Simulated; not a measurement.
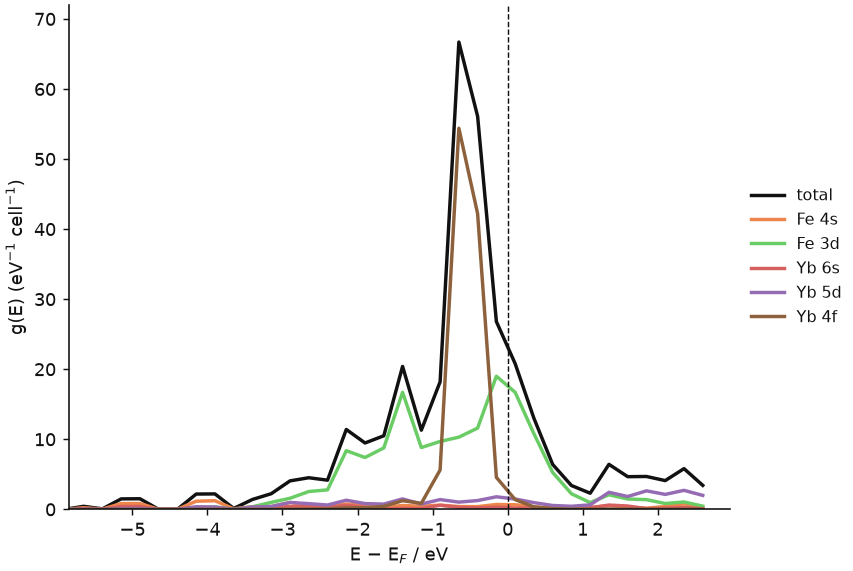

Density of states. Energies are counted from the Fermi level. The partial curves are projected on Löwdin-orthogonalised atomic shells.

System: YbFe$_{2}$ (slab), 6 atoms in the cell.

```cif
data_structure
_symmetry_space_group_name_H-M 'P 1'
_symmetry_Int_Tables_number 1
_cell_length_a 4.9895
_cell_length_b 5.0896
_cell_length_c 16.9396
_cell_angle_alpha 90.000
_cell_angle_beta 90.000
_cell_angle_gamma 60.389
_cell_volume 373.99
loop_
_atom_site_label
_atom_site_type_symbol
_atom_site_fract_x
_atom_site_fract_y
_atom_site_fract_z
_atom_site_occupancy
Yb1 Yb 0.22229 0.15620 0.13466 1
Yb2 Yb 0.55233 0.50727 0.20296 1
Fe1 Fe 0.68439 0.67480 0.04434 1
Fe2 Fe 0.70216 0.18245 0.04116 1
Fe3 Fe 0.83781 0.87191 0.16820 1
Fe4 Fe 0.17992 0.67508 0.04929 1
```

DFT with revPBE, PAW plane waves, no spin polarisation, 4×4×1 k mesh.

What is the density of states at the Fermi level?

It is a metal. The density of states at the Fermi level isn't well fixed here: it changes fast, and within 0.3 eV it runs from 15 to 44 per eV and cell.

Where is the centre of the Fe 3d band?

Over the range shown, the centre of the Fe 3d weight lies 0.7 eV below the Fermi level, and about 70 % of the shell is filled.

The run has no spin polarisation, so a magnetic state may lie lower. The atoms aren't at rest in this cell (largest force 2.1 eV/Å), so the relaxed material can differ. Spin-orbit coupling is left out, which matters for Yb.

Time and hardware: the run behind this (6 atoms in its input) needed 95 s on 2 threads (processor not recorded). The program was a development build.
